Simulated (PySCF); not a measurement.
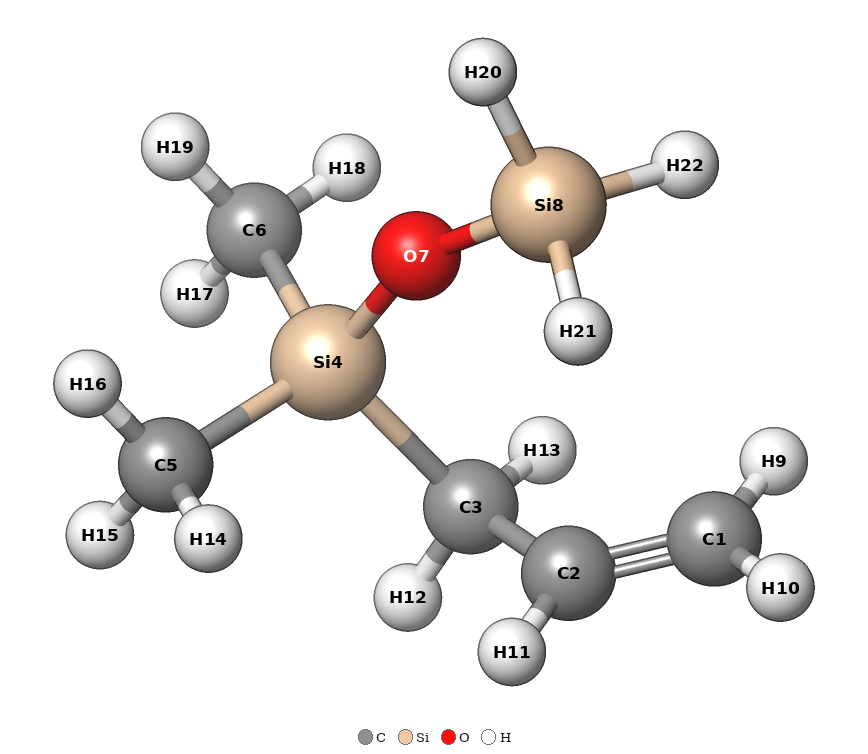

The computed structure is the end point of a GFN2-xTB optimisation. No frequency run is at hand to confirm it as a minimum. Electric field gradients from the ground-state density, PBE0/pcSseg-1 (PySCF 2.14.0), non-relativistic apart from any core potentials.

Give the largest field-gradient component, the quadrupole coupling constant and the asymmetry for 17O at O7 (Q = −25.6 mb), 2H at H9 (Q = 2.86 mb), 2H at H10 (Q = 2.86 mb), 2H at H11 (Q = 2.86 mb), 2H at H12 (Q = 2.86 mb).

```json
{"atom": "O7", "V_zz (a.u.)": "1.108", "e²qQ/h (MHz)": "−6.66", "η": "0.05"}
{"atom": "H9", "V_zz (a.u.)": "0.337", "e²qQ/h (MHz)": "0.226", "η": "0.06"}
{"atom": "H10", "V_zz (a.u.)": "0.340", "e²qQ/h (MHz)": "0.228", "η": "0.06"}
{"atom": "H11", "V_zz (a.u.)": "0.324", "e²qQ/h (MHz)": "0.218", "η": "0.05"}
{"atom": "H12", "V_zz (a.u.)": "0.315", "e²qQ/h (MHz)": "0.212", "η": "0.04"}
```

The geometry is semi-empirical. Around Si such bond lengths and angles can be off by a tenth of an ångström or more and by several degrees, and values that hang on the shape move with them.

The PBE0/pcSseg-1 NMR shielding run behind this (22 atoms in its input) took 83 s on one thread of Arm Neoverse N1, with a peak memory of 1 GiB. The host was shared with other jobs, which can slow a run.
